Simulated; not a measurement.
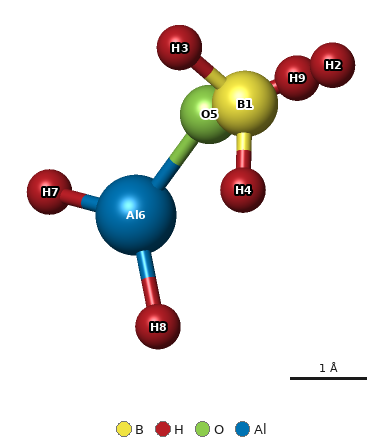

Figure 1. The input geometry (ball-and-stick view, seen at a tilt; atoms are numbered from 1 in the order of the input). Sticks mark near contacts. Bond lengths as drawn: Al–H 1.56 Å, Al–O 1.78 Å, B–H 1.19 Å and H–O 1.26 Å.

## Geometry relaxation of AlBH$_{6}$O

System: AlBH$_{6}$O.
Method: RHF/def2-SVP.

The input holds or restrains some coordinates. It belongs to a series of runs on one base structure; here: pulled along the bonds that form and break, towards end A. Figures and captions count atoms from 1; the log counts them from 0 in places.

## Input
```yaml
crystal:
  periodic: [false, false, false]
  atoms:
    - { symbol: B, position_ang: [0.0, 0.0, 0.0] }
    - { symbol: H, position_ang: [0.0, 0.0, 1.54] }
    - { symbol: H, position_ang: [1.0305, 0.0, -0.595] }
    - { symbol: H, position_ang: [-1.0305, 0.0, -0.595] }
    - { symbol: O, position_ang: [0.0715, -1.6212, 0.5392] }
    - { symbol: Al, position_ang: [-0.7444, -2.995, -0.2453] }
    - { symbol: H, position_ang: [0.0056, -4.3518, -0.419] }
    - { symbol: H, position_ang: [-2.2093, -2.8421, -0.7592] }
    - { symbol: H, position_ang: [0.0379, -0.8605, 1.537] }
basis:
  gaussian: { orbitals: def2-SVP }
hamiltonian:
  xc: hf
relax:
  f_tol: 0.15
  max_steps: 25
  restrain:
    - { distance: [0, 4], at: 2.61, k: 30.0 }
    - { distance: [8, 1], at: 1.86, k: 30.0 }
    - { distance: [0, 1], at: 1.19, k: 30.0 }
    - { distance: [8, 4], at: 1.01, k: 30.0 }
```

Run on 1 thread of Arm Neoverse V1, 24 GiB of memory available, shared host.

Launched with:
```bash
dft run input.yaml --threads 1 --pin off --max-ram 2048MiB --backend cpu --events-out ev --progress --plain --runs-dir out
```

## What the program printed
```
The last accepted step is kept in [file] (removed where the run ends without a failure and the disk answers)
Engine: dft, aarch64-unknown-linux-gnu
Functional definition: HF
  exchange = exact_x
  correlation = 0
802 factors; integrals over basis functions are off by at most 4.8e-4 eV
mean field evaluation 1: about -9376.2964 eV, gradient 3.7e1 eV
mean field evaluation 2: about -9376.2998 eV, gradient 3.7e1 eV
mean field evaluation 4: about -9379.4899 eV, gradient 2.9e0 eV
mean field evaluation 8: about -9379.5283 eV, gradient 6.6e-5 eV
mean field -9379.52830157 eV, -344.6913074100 hartree, gradient 7.8e-5 eV, S^2 0.000000; 0 other end points of the search recorded, 0 dependent functions left out
the calculation of the forces begins
reference -9379.52830157 eV, -344.6913074100 hartree; 16, 16 occupied and 60, 60 virtual orbitals, 802 factors
relax step   1: F+E_penalty+E_count = -9379.52830157 eV  Δ(F+E_penalty+E_count) = +0.000e0 eV  max|allowed force component| = 5.017e0 eV/Å  E_restraint = 29.84850897 eV  max|allowed force component, restraints' pulls added| = 3.605e1 eV/Å  Δτ_max = 0.0000 Å  (25 SCF iters, accepted)
  distance B 0 - O 4 = 1.7100 Å
  distance H 8 - H 1 = 0.8613 Å
  distance B 0 - H 1 = 1.5400 Å
  distance H 8 - O 4 = 1.2551 Å
these checks for a lower state are left out or cut short: starts, cluster_reference, orbital_swaps, neighbouring_geometries, increment
803 factors; integrals over basis functions are off by at most 1.2e-3 eV
mean field -9380.56788727 eV, -344.7295114799 hartree, gradient 4.1e-5 eV, S^2 0.000000; 0 other end points of the search recorded, 0 dependent functions left out
[... from here on the field's lines of each further geometry are left out, up to the last ...]
relax step   2: F+E_penalty+E_count = -9380.56788727 eV  Δ(F+E_penalty+E_count) = -1.040e0 eV  max|allowed force component| = 4.193e0 eV/Å  E_restraint = 14.43275599 eV  max|allowed force component, restraints' pulls added| = 2.597e1 eV/Å  Δτ_max = 0.1948 Å  (28 SCF iters, accepted)
relax step   3: F+E_penalty+E_count = -9381.72873374 eV  Δ(F+E_penalty+E_count) = -1.161e0 eV  max|allowed force component| = 2.441e0 eV/Å  E_restraint = 4.38622133 eV  max|allowed force component, restraints' pulls added| = 1.180e1 eV/Å  Δτ_max = 0.1948 Å  (28 SCF iters, accepted)
relax step   4: F+E_penalty+E_count = -9382.12221815 eV  Δ(F+E_penalty+E_count) = -3.935e-1 eV  max|allowed force component| = 2.077e0 eV/Å  E_restraint = 0.30624773 eV  max|allowed force component, restraints' pulls added| = 4.987e0 eV/Å  Δτ_max = 0.1944 Å  (28 SCF iters, accepted)
relax step   5: F+E_penalty+E_count = -9382.35323075 eV  Δ(F+E_penalty+E_count) = -2.310e-1 eV  max|allowed force component| = 1.177e0 eV/Å  E_restraint = 0.12376049 eV  max|allowed force component, restraints' pulls added| = 2.535e0 eV/Å  Δτ_max = 0.2000 Å  (28 SCF iters, accepted)
relax step   6: F+E_penalty+E_count = -9382.39499130 eV  Δ(F+E_penalty+E_count) = -4.176e-2 eV  max|allowed force component| = 1.803e0 eV/Å  E_restraint = 0.11617330 eV  max|allowed force component, restraints' pulls added| = 2.081e0 eV/Å  Δτ_max = 0.1949 Å  (28 SCF iters, accepted)
relax step   7: F+E_penalty+E_count = -9382.45301865 eV  Δ(F+E_penalty+E_count) = -5.803e-2 eV  max|allowed force component| = 1.261e0 eV/Å  E_restraint = 0.03058223 eV  max|allowed force component, restraints' pulls added| = 2.192e-1 eV/Å  Δτ_max = 0.1903 Å  (28 SCF iters, accepted)
relax step   8: F+E_penalty+E_count = -9382.47792367 eV  Δ(F+E_penalty+E_count) = -2.491e-2 eV  max|allowed force component| = 1.308e0 eV/Å  E_restraint = 0.03120789 eV  max|allowed force component, restraints' pulls added| = 9.919e-2 eV/Å  Δτ_max = 0.1994 Å  (22 SCF iters, accepted)
relax step   9: F+E_penalty+E_count = -9382.48833065 eV  Δ(F+E_penalty+E_count) = -1.041e-2 eV  max|allowed force component| = 1.192e0 eV/Å  E_restraint = 0.03611757 eV  max|allowed force component, restraints' pulls added| = 2.702e-1 eV/Å  Δτ_max = 0.1922 Å  (22 SCF iters, accepted)
relax step  10: F+E_penalty+E_count = -9382.48520941 eV  Δ(F+E_penalty+E_count) = +3.121e-3 eV  max|allowed force component| = 1.324e0 eV/Å  E_restraint = 0.03045664 eV  max|allowed force component, restraints' pulls added| = 2.556e-1 eV/Å  Δτ_max = 0.0809 Å  (22 SCF iters, accepted)
relax step  11: F+E_penalty+E_count = -9382.50951149 eV  Δ(F+E_penalty+E_count) = -2.430e-2 eV  max|allowed force component| = 1.235e0 eV/Å  E_restraint = 0.03111957 eV  max|allowed force component, restraints' pulls added| = 8.266e-2 eV/Å  Δτ_max = 0.1737 Å  (24 SCF iters, accepted)
relax step  12: F+E_penalty+E_count = -9382.50758313 eV  Δ(F+E_penalty+E_count) = +1.928e-3 eV  max|allowed force component| = 1.214e0 eV/Å  E_restraint = 0.04209639 eV  max|allowed force component, restraints' pulls added| = 7.052e-1 eV/Å  Δτ_max = 0.1952 Å  (24 SCF iters, rejected (line search))
relax step  13: F+E_penalty+E_count = -9382.51211405 eV  Δ(F+E_penalty+E_count) = -2.603e-3 eV  max|allowed force component| = 1.236e0 eV/Å  E_restraint = 0.02999578 eV  max|allowed force component, restraints' pulls added| = 1.614e-1 eV/Å  Δτ_max = 0.0966 Å  (22 SCF iters, accepted)
relax step  14: F+E_penalty+E_count = -9382.51237721 eV  Δ(F+E_penalty+E_count) = -2.632e-4 eV  max|allowed force component| = 1.249e0 eV/Å  E_restraint = 0.02995554 eV  max|allowed force component, restraints' pulls added| = 2.375e-1 eV/Å  Δτ_max = 0.0979 Å  (22 SCF iters, accepted)
the calculation of the forces begins
reference -9382.52041939 eV, -344.8012657120 hartree; 16, 16 occupied and 60, 60 virtual orbitals, 802 factors
relax step  15: F+E_penalty+E_count = -9382.52041939 eV  Δ(F+E_penalty+E_count) = -8.042e-3 eV  max|allowed force component| = 1.211e0 eV/Å  E_restraint = 0.03052445 eV  max|allowed force component, restraints' pulls added| = 1.174e-2 eV/Å  Δτ_max = 0.1126 Å  (22 SCF iters, accepted)
  distance B 0 - O 4 = 2.6049 Å
  distance H 8 - H 1 = 1.8711 Å
  distance B 0 - H 1 = 1.1948 Å
  distance H 8 - O 4 = 0.9668 Å
802 factors; integrals over basis functions are off by at most 1.1e-3 eV
mean field evaluation 96: about -9382.5204 eV, gradient 2.7e-1 eV
```

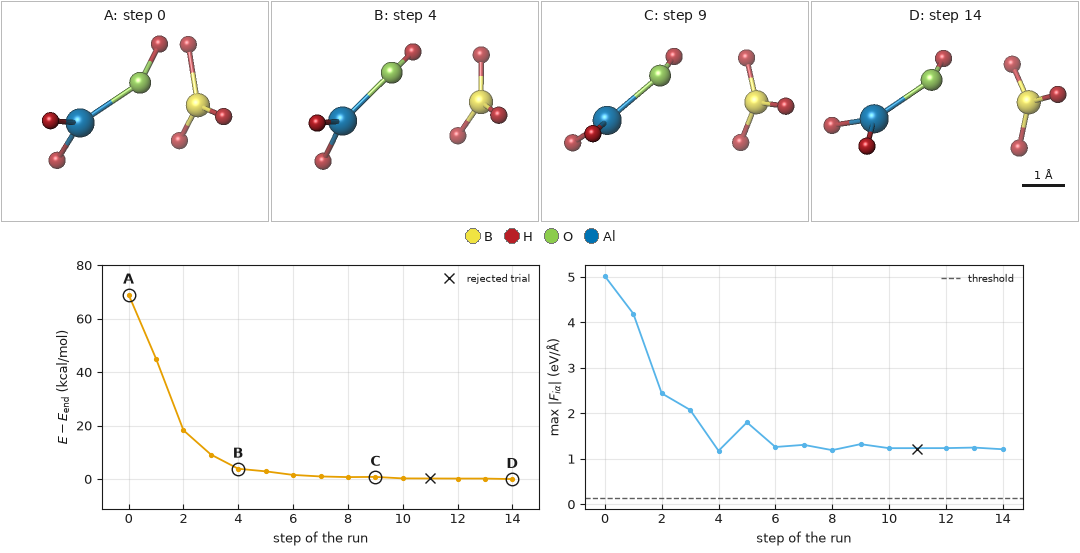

Figure 2. Frames of the restrained relaxation (ball-and-stick view, seen at a tilt) above the curves, on which the letters mark them (the first geometry is step 0 here and step 1 in the log).

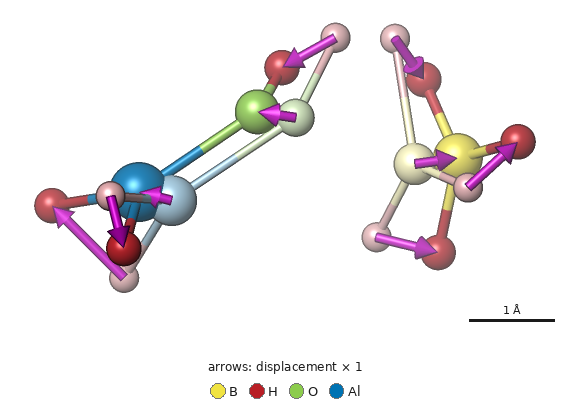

Figure 3. Start (faint) and end (solid) with the displacements as pink arrows, at true length (ball-and-stick view, seen at a tilt). The two geometries are laid on each other by the best rigid fit. After 14 geometry steps the energy has fallen by 69.0 kcal/mol. Largest force component: 5 eV/Å at the start, 1.2 eV/Å at the end. The line search rejected the trial step at point 11 (counted from 0) and went back. H8 moves most after the best rigid fit: 1.20 Å. By element the largest moves are H 1.20 Å, B 0.52 Å, O 0.47 Å, Al 0.40 Å. Among the contacts that change: B1–H2 1.540 → 1.195 Å, O5–H9 1.255 → 0.967 Å, O5–Al6 1.780 → 1.701 Å, Al6–H7 1.560 → 1.569 Å. New bonds form: B1–H2 (1.54 → 1.19 Å), O5–H9 (1.26 → 0.97 Å). Among the angles that change: Al6–O5–H9 143.7° → 130.6°, H7–Al6–H8 120.0° → 124.0°, O5–Al6–H7 120.0° → 116.6°. (Atoms are counted from 1 in the order of the input.)

```
mean field -9382.52041939 eV, -344.8012657120 hartree, gradient 2.7e-5 eV, S^2 0.000000; 1 other end points of the search recorded, 0 dependent functions left out
the calculation of the forces begins
reference -9382.52041939 eV, -344.8012657120 hartree; 16, 16 occupied and 60, 60 virtual orbitals, 802 factors
Total energy: -9382.52041939 eV, -344.8012657120 hartree
Atom 0 at     0.223978     0.459819     0.000503 Å, force     0.038774    -0.142431    -0.090603 eV/Å
Atom 1 at    -0.251406     0.465579     1.096598 Å, force    -0.029236     0.325933     0.091700 eV/Å
Atom 2 at     1.407950     0.555230    -0.135473 Å, force    -0.003869    -0.001671     0.003664 eV/Å
Atom 3 at    -0.505000     0.460404    -0.950987 Å, force     0.011393     0.001414    -0.001118 eV/Å
Atom 4 at    -0.070449    -2.043450     0.658195 Å, force    -0.423249     1.034136     0.799955 eV/Å
Atom 5 at    -0.862056    -3.346880    -0.095827 Å, force     0.003216     0.003760     0.004620 eV/Å
Atom 6 at     0.012359    -4.251798    -1.032686 Å, force    -0.003825     0.002023    -0.002415 eV/Å
Atom 7 at    -2.396225    -3.579883     0.171673 Å, force    -0.002136    -0.011725     0.006226 eV/Å
Atom 8 at    -0.397850    -1.389622     1.290705 Å, force     0.408932    -1.211439    -0.812030 eV/Å
Dipole moment:    -0.210346    -0.028091     0.140982 e Å
```

## Trajectory as extended XYZ (Å, eV, eV/Å), 15 frames, from step=1 to step=15
```
9
Properties=species:S:1:pos:R:3:forces:R:3 step=1 energy=-9379.52830
B     0.0000    0.0000    0.0000    0.3500  -5.0172   1.4808
H     0.0000    0.0000    1.5400   -0.1289   4.3046  -0.1410
H     1.0305    0.0000   -0.5950    0.3872   1.6586   0.4533
H    -1.0305    0.0000   -0.5950   -0.4854   1.4580   0.4988
O     0.0715   -1.6212    0.5392   -1.0510  -1.8348  -1.0150
Al   -0.7444   -2.9950   -0.2453    0.8620   1.0789   0.8407
H     0.0056   -4.3518   -0.4190    0.1701  -0.1411   0.0461
H    -2.2093   -2.8421   -0.7592   -0.1950   0.1587  -0.0558
H     0.0379   -0.8605    1.5370    0.0910  -1.6657  -2.1079
9
Properties=species:S:1:pos:R:3:forces:R:3 step=2 energy=-9380.56789
B    -0.0019    0.0931    0.0304    0.2993  -2.5526   2.1601
H    -0.0072    0.1810    1.4683   -0.0512   2.0932  -2.4851
H     1.0307    0.0192   -0.5871   -0.0161   1.1243   0.4409
H    -1.0324    0.0172   -0.5870   -0.1147   0.9459   0.4369
O     0.0793   -1.7538    0.6046   -0.4976   1.9720   3.2072
Al   -0.7477   -3.0063   -0.2476    0.2726   0.1655   0.6057
H     0.0072   -4.3545   -0.4189    0.1880  -0.2031  -0.1004
H    -2.2114   -2.8401   -0.7597   -0.1540   0.1916  -0.0726
H     0.0446   -1.0263    1.4997    0.0737  -3.7367  -4.1929
9
Properties=species:S:1:pos:R:3:forces:R:3 step=3 energy=-9381.72873
B    -0.0055    0.2383    0.0597    0.2753  -2.2969   0.8129
H    -0.0124    0.3165    1.3675   -0.0310   1.4341  -2.2317
H     1.0262    0.0272   -0.5815   -0.4320   1.1815   0.6207
H    -1.0299    0.0235   -0.5822    0.2517   1.0322   0.5597
O     0.0826   -1.8575    0.6996   -0.2533   1.2020   2.0011
Al   -0.7470   -3.0078   -0.2400    0.0817  -0.1683   0.5098
H     0.0091   -4.3562   -0.4210    0.1679  -0.1702  -0.1978
H    -2.2120   -2.8376   -0.7603   -0.0784   0.2266  -0.0598
H     0.0503   -1.2171    1.4609    0.0181  -2.4410  -2.0149
9
Properties=species:S:1:pos:R:3:forces:R:3 step=4 energy=-9382.12222
B    -0.0028    0.3478    0.0224   -0.1756  -2.0767   0.3288
H    -0.0119    0.4299    1.2097   -0.0114   1.1075   0.0795
H     0.9828    0.0904   -0.5532    0.8623   0.7866  -0.3626
H    -0.9982    0.0795   -0.5581   -0.6177   0.7515  -0.2084
O     0.0907   -2.0134    0.8141   -0.0941  -0.0978  -0.0720
Al   -0.7543   -3.0355   -0.2231    0.0135  -0.4076   0.3591
H     0.0167   -4.3685   -0.4432    0.0962  -0.2278  -0.3071
H    -2.2123   -2.8237   -0.7637   -0.0055   0.2293  -0.0239
H     0.0504   -1.3771    1.4977   -0.0677  -0.0650   0.2066
9
Properties=species:S:1:pos:R:3:forces:R:3 step=5 energy=-9382.35323
B     0.0435    0.3612    0.0627    0.0019  -0.8247  -0.0248
H     0.1052    0.5478    1.2415   -0.0035   0.4203   0.0290
H     1.0181    0.1620   -0.5697    0.4919   0.3867  -0.1949
H    -1.0010    0.2344   -0.4798   -0.4154   0.3687  -0.0896
O     0.0157   -2.0627    0.8111   -0.1452   0.8453   0.5423
Al   -0.7725   -3.1817   -0.1819    0.0357  -0.0010   0.0753
H     0.0465   -4.4747   -0.4852    0.0829  -0.1314  -0.0661
H    -2.2180   -2.9660   -0.7651   -0.0122   0.1134   0.0705
H    -0.0762   -1.2908    1.3691   -0.0361  -1.1772  -0.3418
9
Properties=species:S:1:pos:R:3:forces:R:3 step=6 energy=-9382.39499
B     0.0905    0.3557    0.0445   -0.2697  -0.0900  -0.9745
H     0.2368    0.5405    1.2204   -0.0349   0.1285  -0.0662
H     1.0647    0.2476   -0.6865   -0.4870   0.0986   0.4333
H    -1.0433    0.3430   -0.4578    0.8768   0.0434   0.4687
O    -0.0842   -2.1239    0.9123   -0.0920   1.7583   0.9049
Al   -0.7492   -3.2197   -0.1808   -0.2476  -0.2196   0.0256
H     0.1150   -4.4789   -0.5366    0.0705   0.0301  -0.0388
H    -2.2085   -3.0166   -0.7389    0.0273   0.0535  -0.0204
H    -0.2606   -1.3184    1.4260    0.1566  -1.8029  -0.7328
9
Properties=species:S:1:pos:R:3:forces:R:3 step=7 energy=-9382.45302
B     0.0931    0.3695    0.0016    0.1601  -0.2051   0.0223
H     0.0889    0.4235    1.1945    0.0496   0.4132   0.0569
H     1.1320    0.3178   -0.5909   -0.0470   0.0905   0.0148
H    -0.9500    0.4180   -0.5819   -0.0435  -0.0248  -0.0772
O     0.0249   -2.0917    0.8501   -0.6503   1.1007   0.8127
Al   -0.7668   -3.2298   -0.1319    0.1035  -0.1762  -0.1331
H     0.1124   -4.4441   -0.6066   -0.0337   0.0310   0.0010
H    -2.2683   -3.0414   -0.5639   -0.0250   0.0319   0.0791
H    -0.3048   -1.3924    1.4316    0.4862  -1.2611  -0.7765
9
Properties=species:S:1:pos:R:3:forces:R:3 step=8 energy=-9382.47792
B     0.1382    0.4011    0.0202    0.0326  -0.1568  -0.1370
H     0.0645    0.4576    1.2108    0.0402   0.3286   0.0755
H     1.2051    0.4254   -0.5217   -0.0228   0.0361   0.0440
H    -0.8729    0.3906   -0.6251    0.0264   0.0170  -0.0072
O    -0.0245   -2.0822    0.7956   -0.4508   1.0020   0.6481
Al   -0.7928   -3.2796   -0.1401   -0.0470   0.0973   0.0851
H     0.1148   -4.4433   -0.6665    0.0233  -0.0048  -0.0285
H    -2.3398   -3.1756   -0.4349    0.0510  -0.0112   0.0275
H    -0.3313   -1.3644    1.3646    0.3470  -1.3082  -0.7075
9
Properties=species:S:1:pos:R:3:forces:R:3 step=9 energy=-9382.48833
B     0.1813    0.4130    0.0073   -0.0435  -0.1113  -0.1389
H     0.0268    0.4452    1.1947    0.0546   0.3494  -0.0184
H     1.2805    0.5162   -0.4667   -0.1228  -0.0425   0.0911
H    -0.7899    0.3679   -0.7050    0.1461   0.0332   0.0751
O    -0.0722   -2.0703    0.7818   -0.3380   0.8370   0.6334
Al   -0.8215   -3.3025   -0.1229   -0.1927   0.1409   0.0157
H     0.1349   -4.3711   -0.7678   -0.0561   0.0342   0.0209
H    -2.4053   -3.2928   -0.2974    0.2702  -0.0491   0.0487
H    -0.3731   -1.3761    1.3787    0.2822  -1.1918  -0.7277
9
Properties=species:S:1:pos:R:3:forces:R:3 step=10 energy=-9382.48521
B     0.1846    0.4162    0.0128    0.0392   0.0144  -0.0236
H    -0.0012    0.4578    1.1956    0.0391   0.2877  -0.0119
H     1.2961    0.5138   -0.4248   -0.0634  -0.0636   0.0460
H    -0.7628    0.3999   -0.7229    0.0317  -0.0312  -0.0083
O    -0.0594   -2.0687    0.7592   -0.4776   1.0432   0.6116
Al   -0.8255   -3.2909   -0.1492   -0.1125  -0.1208   0.2299
H     0.1225   -4.3842   -0.7763   -0.0810   0.1392  -0.0333
H    -2.4140   -3.3458   -0.2369    0.2556   0.0549  -0.0322
H    -0.3791   -1.3687    1.3451    0.3689  -1.3237  -0.7781
9
Properties=species:S:1:pos:R:3:forces:R:3 step=11 energy=-9382.50951
B     0.1841    0.4280    0.0038    0.0794  -0.1718  -0.1045
H    -0.1483    0.4623    1.1503   -0.0124   0.3304   0.0977
H     1.3422    0.5092   -0.2866   -0.0401   0.0185   0.0162
H    -0.6609    0.3971   -0.8456    0.0090   0.0178  -0.0159
O    -0.0347   -2.0661    0.7255   -0.3628   1.1281   0.8291
Al   -0.8352   -3.3057   -0.1119   -0.0644  -0.0758  -0.0444
H     0.0705   -4.3123   -0.9010    0.0137  -0.0095  -0.0219
H    -2.4070   -3.3944   -0.0703   -0.0016  -0.0025   0.0197
H    -0.3494   -1.3887    1.3385    0.3792  -1.2353  -0.7761
9
Properties=species:S:1:pos:R:3:forces:R:3 step=12 energy=-9382.50758 accepted=F
B     0.1955    0.4273   -0.0116    0.1006   0.0809  -0.0683
H    -0.2852    0.4496    1.0982    0.1116   0.2625  -0.2596
H     1.3936    0.5557   -0.1515   -0.4345  -0.1027   0.0513
H    -0.5441    0.4238   -0.9740    0.2376  -0.0747   0.2935
O    -0.0203   -2.0692    0.6970   -0.3654   1.2024   0.9753
Al   -0.8500   -3.3259   -0.0820   -0.0081  -0.1527  -0.2912
H     0.0188   -4.2485   -1.0241   -0.1041   0.0482   0.1159
H    -2.4073   -3.4646    0.1119    0.0219  -0.0496   0.0385
H    -0.3396   -1.4189    1.3388    0.4404  -1.2145  -0.8554
9
Properties=species:S:1:pos:R:3:forces:R:3 step=13 energy=-9382.51211
B     0.1956    0.4378    0.0001    0.0869  -0.2034  -0.0823
H    -0.1871    0.4552    1.1344   -0.0036   0.3574   0.0161
H     1.3681    0.5308   -0.2365   -0.1139   0.0167   0.0238
H    -0.6110    0.4076   -0.8899    0.0555   0.0299   0.0472
O    -0.0411   -2.0580    0.7061   -0.3977   1.1153   0.8729
Al   -0.8432   -3.3147   -0.1061   -0.0700  -0.0899  -0.0591
H     0.0557   -4.2880   -0.9493   -0.0198   0.0173   0.0048
H    -2.4111   -3.4458    0.0115    0.0448  -0.0071   0.0112
H    -0.3646   -1.3956    1.3324    0.4177  -1.2363  -0.8345
9
Properties=species:S:1:pos:R:3:forces:R:3 step=14 energy=-9382.51238
B     0.2104    0.4404    0.0000    0.0696   0.0719  -0.1363
H    -0.2230    0.4567    1.1177    0.0099   0.2635  -0.0124
H     1.3919    0.5686   -0.1839   -0.1719  -0.0901   0.0328
H    -0.5589    0.4448   -0.9276    0.1122  -0.0697   0.1257
O    -0.0481   -2.0594    0.6831   -0.4292   1.1224   0.8605
Al   -0.8528   -3.3397   -0.0925   -0.0554  -0.0649  -0.1180
H     0.0335   -4.2797   -0.9913   -0.0508   0.0318   0.0553
H    -2.4134   -3.5046    0.0897    0.0800  -0.0165   0.0189
H    -0.3783   -1.3977    1.3075    0.4356  -1.2485  -0.8266
9
Properties=species:S:1:pos:R:3:forces:R:3 step=15 energy=-9382.52042
B     0.2240    0.4598    0.0005    0.0388  -0.1424  -0.0906
H    -0.2514    0.4656    1.0966   -0.0292   0.3259   0.0917
H     1.4080    0.5552   -0.1355   -0.0039  -0.0017   0.0037
H    -0.5050    0.4604   -0.9510    0.0114   0.0014  -0.0011
O    -0.0704   -2.0434    0.6582   -0.4232   1.0341   0.8000
Al   -0.8621   -3.3469   -0.0958    0.0032   0.0038   0.0046
H     0.0124   -4.2518   -1.0327   -0.0038   0.0020  -0.0024
H    -2.3962   -3.5799    0.1717   -0.0021  -0.0117   0.0062
H    -0.3978   -1.3896    1.2907    0.4089  -1.2114  -0.8120
```

## Summary

- outcome: converged under the restraints of the input
- total energy: −9382.5204 eV
- mean-field energy: −9382.5204 eV
- largest force (length of the vector) at the end, held atoms and coordinates included: 1.515 eV/Å
- wall time: 16 s
- peak memory: 0.15 GiB
